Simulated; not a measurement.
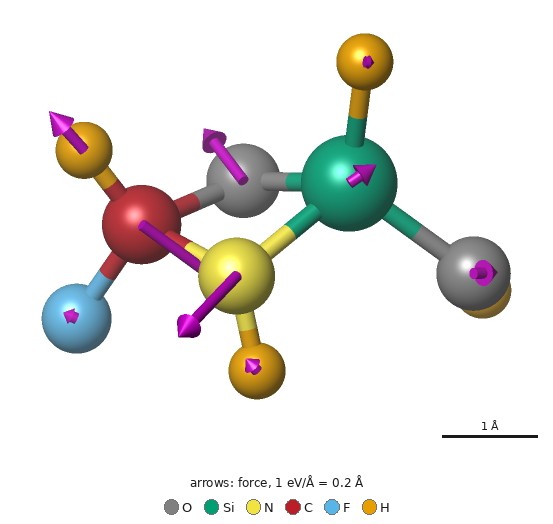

Starting geometry of CH4FNO2Si (coarse preliminary run) with the computed forces as purple arrows. The picture is a ball-and-stick view, seen at a tilt.

The start comes from a force field.

All numbers below come from RKS PBE-D4/def2-SVP.

The input:
```yaml
crystal:
  periodic: [false, false, false]
  atoms:
    - {symbol: O, position_ang: [-0.712900, -2.016000, 0.412700]}
    - {symbol: Si, position_ang: [0.083800, -0.883100, -0.470800]}
    - {symbol: N, position_ang: [0.798800, 0.150800, 0.597400]}
    - {symbol: C, position_ang: [0.342800, 1.315000, -0.100700]}
    - {symbol: F, position_ang: [-0.240000, 2.191600, 0.752800]}
    - {symbol: O, position_ang: [-0.769400, 0.511200, -0.729200]}
    - {symbol: H, position_ang: [-1.695600, -1.841600, 0.400900]}
    - {symbol: H, position_ang: [0.985300, -1.309800, -1.584200]}
    - {symbol: H, position_ang: [0.353300, 0.055700, 1.537200]}
    - {symbol: H, position_ang: [0.937000, 1.774900, -0.813100]}
basis:
  gaussian: {orbitals: def2-SVP}
hamiltonian: {xc: pbe, dispersion: d4}
relax: {f_tol: 0.03, max_steps: 200}
```

Command:
```bash
dft run in.yaml --threads 4 --pin off --events-out ev --progress --plain --max-ram 10444MiB
```

### Is this structure relaxed? If not, where do the atoms go?

It isn't relaxed: the largest force vector, on C4, is 6.86 eV/Å. The final displacements have little in common with the starting forces (cosine between the two patterns 0.18). The energy falls by 41.0 kcal/mol in 13 accepted moves (14 points after the start). The largest force component goes from 4.9 to 0.0043 eV/Å. The line search rejected the trial step at point 10 of the run, counted from 0. H9 moves most after the best rigid fit: 1.03 Å. Largest moves by element: H 1.03 Å, O 0.56 Å, F 0.55 Å, C 0.19 Å, N 0.10 Å, Si 0.06 Å. Among the contacts that change: C4–O6 1.509 → 1.416 Å, Si2–N3 1.650 → 1.738 Å, C4–H10 1.035 → 1.116 Å, Si2–O6 1.655 → 1.722 Å. Among the angles between lasting bonds that change: Si2–N3–H9 109.9° → 145.5°, O1–Si2–H8 119.7° → 103.4°, O1–Si2–N3 107.1° → 120.7°. Among other motions, torsion angles change about O1–Si2 by about 60°. Cost: 17 s on 4 threads of Arm Neoverse V2 (shared host).
